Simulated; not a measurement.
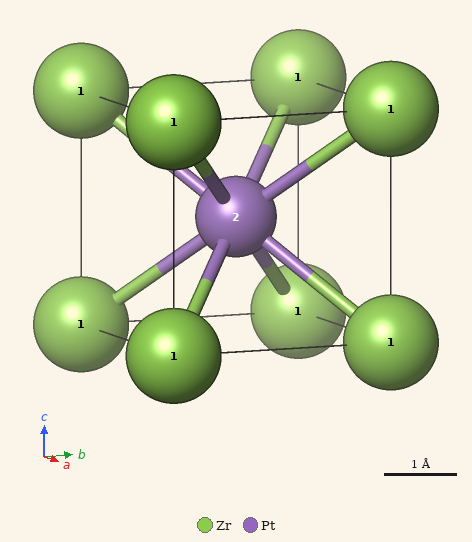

*The structure as given in the input (ball-and-stick view of the cell of the calculation, seen slightly off an axis; atoms are numbered from 1 in the order of the input).*

Run report: ZrPt, single-point calculation

- system: ZrPt (Pm-3m, 2 atoms in the cell)
- method: DFT PBEsol, scalar-relativistic, plane waves, PAW, no spin polarisation

It belongs to a series of runs on one base structure; here: volume 18.204 Å³/atom. Figures and captions count atoms from 1; the log counts them from 0 in places.

### Input file
```yaml
crystal:
  lattice:
    - [3.3143365345, 0.0, 0.0]
    - [0.0, 3.3143365345, 0.0]
    - [0.0, 0.0, 3.3143365345]
  atoms:
    - { symbol: Zr, position: [0.0, 0.0, 0.0] }
    - { symbol: Pt, position: [0.5, 0.5, 0.5] }
basis:
  ecutwfc: 420
  ecutrho_ratio: 4
kpoints:
  mp_grid: { grid: [10, 10, 10] }
hamiltonian:
  xc: pbesol
scf:
  occupations: { method: gaussian, width: 0.05 }
output:
  forces: true
  stress: true
  eigenvalues: true
```

Machine: 8 threads of Intel Xeon @ 2.90GHz (Ice Lake), 32 GiB of memory available, shared host.

Command:
```bash
dft run input.yaml --threads 8 --pin off --max-ram 15360MiB --backend cpu --events-out ev --progress --plain --runs-dir out
```

### What the program printed
```
Engine: dft, x86_64-unknown-linux-gnu
Pseudopotentials: kind: paw
Pseudopotential: Zr, paw, valence charge 12, recommended cutoff 420 eV (normal), Zr.paw
Pseudopotential: Pt, paw, valence charge 18, recommended cutoff 420 eV (normal), Pt.paw
Functional definition: PBEsol
  exchange = pbesol_x
  correlation = pbesol_c
Crystal: 2 atoms, lattice volume = 36.407 Å³
Basis set: ecut = 420 eV, 739 PW (Γ), exchange–correlation on 48×48×48 points (8 copies of the dense FFT grid, shifted against one another)
Bands: 19, of which v1, the nominal top of the filled ones, is band 15 counted from 1 (14 counted from 0)
Symmetry: 48 space group operations
Space group: Pm-3m (ITA 221), of the structure as read, at distance tolerance 3.3e-5 Å
k-points: 56 of 1000
Non-local potential: Zr, projectors of the file, l = 0: 3, l = 1: 2, l = 2: 2, l = 3: 2
Non-local potential: Pt, projectors of the file, l = 0: 3, l = 1: 2, l = 2: 2, l = 3: 1
PAW form: soft (Blöchl's): semilocal exchange-correlation on the pseudo side does not see the compensation charge
PAW frozen core: Zr, regenerated for the run's functional, and the local potential with it (the file was generated under x = pbe(κ = 0.804, μ = 0.2195149727645171), c = pbe(β = 0.06672455060314922))
PAW frozen core: Pt, regenerated for the run's functional, and the local potential with it (the file was generated under x = pbe(κ = 0.804, μ = 0.2195149727645171), c = pbe(β = 0.06672455060314922))
PAW one-centre angular grid: Zr, 590 points (default); XC on 64 Gauss nodes
PAW one-centre angular grid: Pt, 590 points (default); XC on 64 Gauss nodes
Initial density: superposition of atomic densities (neutral atoms: chi_scale 0, normalization atom), corrected by the library's trained network
Initial wavefunctions: pseudopotential atomic-orbital guess
Functional: x = pbesol(κ = 0.804, μ = 0.12345679012345678), c = pbesol(β = 0.046)
SCF iter   1: F=—  HF=-16514.292981 eV  |F-HF|=—  |Δ(HF+E_count)|=         —  Δρ=4.96e-3  dr2=7.92e-3  ethr=1.77e-3  ⟨swp⟩=4.4  Hψ=4262  notcnv=0
preconditioner: auto → none  [insulator: Δε(μ)=0.057 eV  Ē_g=12.797 eV  σ=0.050 eV  W_gap=0.53  n_scr=6 (ndim 8)  ℏωp=27.5 eV  f_vac=0.000  D(μ)=1.34/eV (n_scr^D=6)  ε∞_Penn≈5.6]
SCF iter   2: F=—  HF=-16514.291199 eV  |F-HF|=—  |Δ(HF+E_count)|=   1.78e-3  Δρ=1.87e-3  dr2=6.21e-4  ethr=2.64e-5  ⟨swp⟩=2.1  Hψ=2129  notcnv=0  defer=14
SCF iter   3: F=—  HF=-16514.291068 eV  |F-HF|=—  |Δ(HF+E_count)|=   1.31e-4  Δρ=5.95e-4  dr2=4.47e-5  ethr=2.07e-6  ⟨swp⟩=2.0  Hψ=1311  notcnv=0  defer=14
SCF iter   4: F=—  HF=-16514.291059 eV  |F-HF|=—  |Δ(HF+E_count)|=   8.74e-6  Δρ=6.10e-5  dr2=4.35e-7  ethr=1.49e-7  ⟨swp⟩=2.2  Hψ=1607  notcnv=0  defer=14
iter 5 did not close the SCF: its close was put off for the readings that it lacked (scf_convergence_deferred on its scf_iter line)
SCF iter   5: F=-16514.291059 eV  HF=-16514.291059 eV  |F-HF|=3.30e-9  |Δ(HF+E_count)|=   1.71e-7  Δρ=7.65e-6  dr2=7.65e-9  ethr=1.45e-9  ⟨swp⟩=1.6  Hψ=1400  notcnv=0  defer=14
SCF iter   6: F=-16514.291059 eV  HF=-16514.291059 eV  |F-HF|=1.46e-11  |Δ(HF+E_count)|=   3.80e-9  Δρ=3.34e-7  dr2=2.17e-11  ethr=2.55e-11  ⟨swp⟩=2.3  Hψ=3475  notcnv=0
SCF 1 converged in 6 iterations: F = -16514.291059 eV  dr2 = 2.17e-11
  greatest PAW one-centre occupation: 1.000 electrons in one spin orbital (limit 2), on the Pt atom at site 1 (counted from 0), in its partial waves of l = 0
```

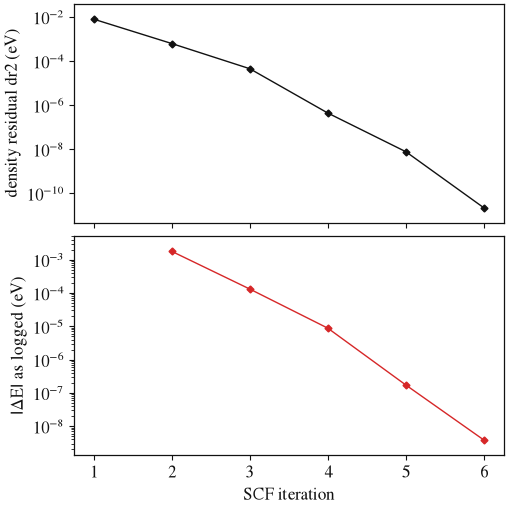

*Convergence of the self-consistent field: density residual dr2 and size of the energy change against the SCF iteration.*

The residual falls at every step.

```
SCF converged after 6 iterations
Free energy (F): -16514.291059 eV
Harris-Foulkes:  -16514.291059 eV  (|F-HF|=1.46e-11)
Internal energy: -16514.289461 eV  (E = F + TS)
E sigma→0 (E₀):  -16514.290260 eV
Entropy (-TS):   -0.001599 eV (-0.799 meV/atom)
Fermi energy:    18.992852 eV
--- Per-component energies (eV) ---
  E_band       = -259.082636
  E_kinetic    = 973.311155
  E_local      = -2342.927626  (includes V_loc(G=0)·N_el)
  E_nonlocal   = 282.808667
  E_hartree    = 848.273313
  E_xc         = -422.486997
  E_vxc        = -494.925041  (∫ρ·V_xc dr)
  E_paw        = -12216.612120  (= ΣΔE_a)
  E_vpaw       = -373.896524  (= ΣTr[D̂ρ^β])
  E_aug_tail   = 0.000205  (compensation charges beyond the density's cutoff)
  E_ewald      = -3637.108760
  E_core_change = 0.452702  (= ΣΔE_core)
  E_smearing   = -0.001599  (= −TS)
  E_closure    = 0.000000  (closes the sum)
  Σ components = -16514.291059   (vs F -16514.291059, Δ=0.00e0)
--- Forces (eV/Å), atoms counted from 1 ---
  atom   1  Zr    -0.00000000     0.00000000     0.00000000
  atom   2  Pt     0.00000000     0.00000000     0.00000000
  max |Σ_I F_I| component: 6.03e-29 eV/Å
--- Stress (GPa, compression-positive) ---
       -0.000225       0.000000       0.000000
        0.000000      -0.000225       0.000000
        0.000000       0.000000      -0.000225
  P = ⅓ Tr σ = -0.0002 GPa (-0.002 kbar)
--- Band table (eV; the first three rows and the last of 56) ---
  k-point 0: bands = ["-79.8172", "-33.9876", "-33.9876", "-33.9876", "-30.2667", "-8.1425", "-8.1425", "-8.1425", "10.6708", "13.2805", "13.2805", "15.7552", "15.7552", "15.7552", "19.8553", "19.8553", "22.9939", "22.9939", "22.9939"]
  k-point 1: bands = ["-79.8172", "-33.9913", "-33.9873", "-33.9873", "-30.2625", "-8.1854", "-8.1405", "-8.1405", "10.8705", "13.3603", "13.4194", "15.7332", "15.7332", "15.7965", "19.6678", "19.9176", "22.3356", "22.3356", "22.8875"]
  k-point 2: bands = ["-79.8170", "-34.0011", "-33.9866", "-33.9866", "-30.2513", "-8.2960", "-8.1353", "-8.1353", "11.4407", "13.5885", "13.7941", "15.6817", "15.6817", "15.9091", "19.1692", "19.9659", "21.2532", "21.2532", "22.6091"]
  k-point 55: bands = ["-79.8153", "-34.0134", "-34.0134", "-34.0134", "-30.1698", "-8.4692", "-8.4692", "-8.4692", "14.7570", "14.7570", "14.7570", "16.4623", "16.4623", "16.4623", "17.2201", "17.2201", "21.0634", "23.5353", "23.5353"]
```

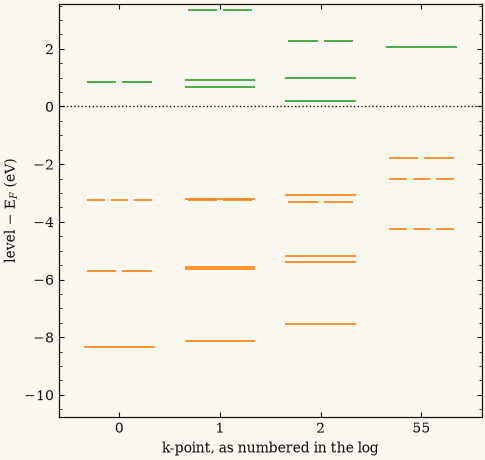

*Kohn–Sham levels near the Fermi level (dotted) at the few k-points that the log prints; levels within 0.02 eV of each other stand side by side.*

The system is metallic on the full mesh.

### Summary

| quantity | value |
| --- | --- |
| outcome | converged |
| space group (tolerance 0.01 Å) | Pm-3m (221) |
| electrons treated | 30 |
| free energy | −16514.2911 eV |
| Fermi energy | 18.993 eV |
| gap on the k-point mesh | none (metallic) |
| pressure | 0.00 GPa |
| largest force (length of the vector) | under 0.001 eV/Å |
| wall time | 0.55 s (CPU time 2.2 s) |
| peak memory | 0.42 GiB |

### Remarks

Spin–orbit coupling is left out, which matters for Pt.
